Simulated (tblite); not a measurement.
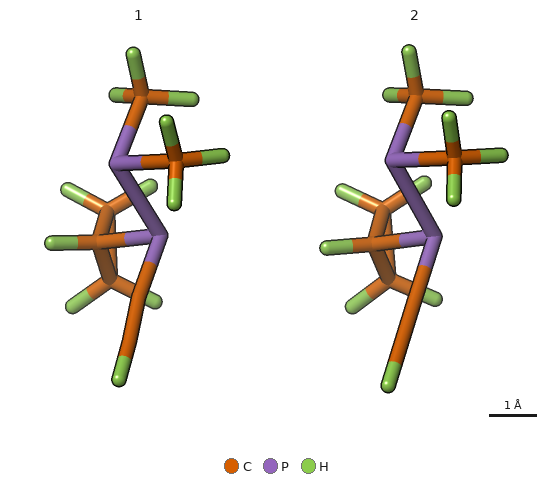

Two geometries of C₇H₁₂P₂, drawn at one scale. One is the start of a relaxation, the other its converged end. A stick model, seen from a free direction.

The calculation used GFN2-xTB geometry optimisation, gas phase in tblite. 

Question: Which one is relaxed?

Answer: Structure 1 is the relaxed one. Over 83 geometry steps the energy falls by 0.189 eV. The atom that moves furthest after the best rigid fit is an H atom (0.20 Å). Largest moves by element: H 0.20 Å, C 0.15 Å, P 0.11 Å. Some distances before and after: C–P 1.849 → 1.764 Å, P–P 2.276 → 2.197 Å, C–P 1.838 → 1.856 Å, C–C 1.520 → 1.503 Å. Bond angles that change, for instance: C–C–P 179.0° → 173.6°, C–P–P 98.7° → 95.3°, C–P–P 99.4° → 96.5°.
